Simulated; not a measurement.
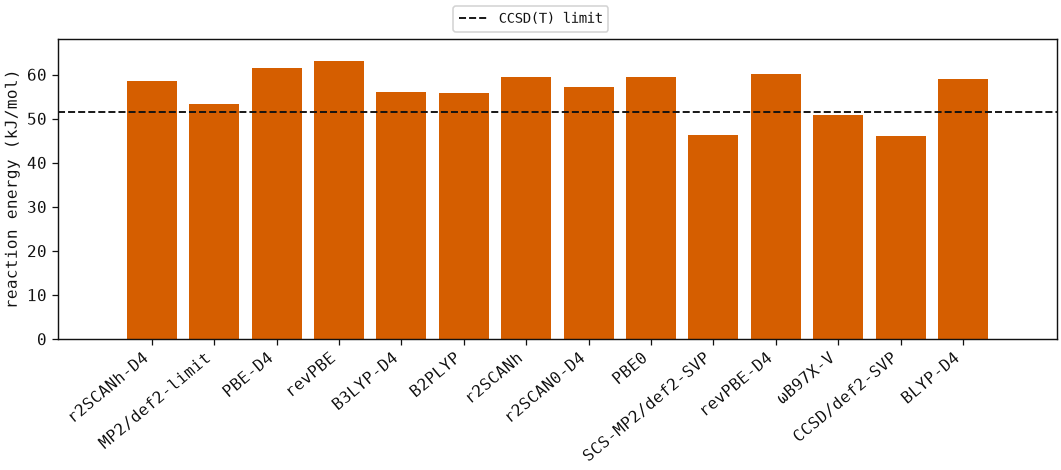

Electronic reaction energy of C₃H₁₀Ge ([CH3][GeH]([CH3])[CH3]) + SiHOBr (O[Si]Br) [singlet] → C₃H₉BrGe ([CH3][Ge]([CH3])([CH3])[Br]) + SiH₂O (O[SiH]) [singlet] (SMILES in brackets) at several levels (functionals in def2-TZVPP unless a basis is named), isolated molecules at PBE0-D4 triple-zeta geometries, minima by their frequencies, no zero-point or thermal terms. The line is frozen-core CCSD(T) at the basis limit (MP2 extrapolated from triple and quadruple zeta, plus CCSD(T) less MP2 in a smaller set). B2PLYP holds a correlation term that converges slowly with the basis, so part of the distance to the limit is basis error. No dispersion term is added to revPBE, B2PLYP, r2SCANh and PBE0. The distance of SCS-MP2/def2-SVP and CCSD/def2-SVP to the limit includes basis error.

**What do zero-point energy and temperature add?**

Zero-point change −1.9 kJ/mol; at 298.15 K and 1 bar the CCSD(T) limit plus thermal terms gives an enthalpy of reaction of 51.2 and a free energy of 52.8 kJ/mol (harmonic PBE0-D4 modes, ideal gas).

**What range do the values span, the line included?**

From 46.2 kJ/mol (CCSD/def2-SVP) to 63.0 kJ/mol (revPBE).

Known limits of this run: no scalar relativity up to krypton; outer-core shells are correlated without core-valence functions, which makes the correlated values less sure.
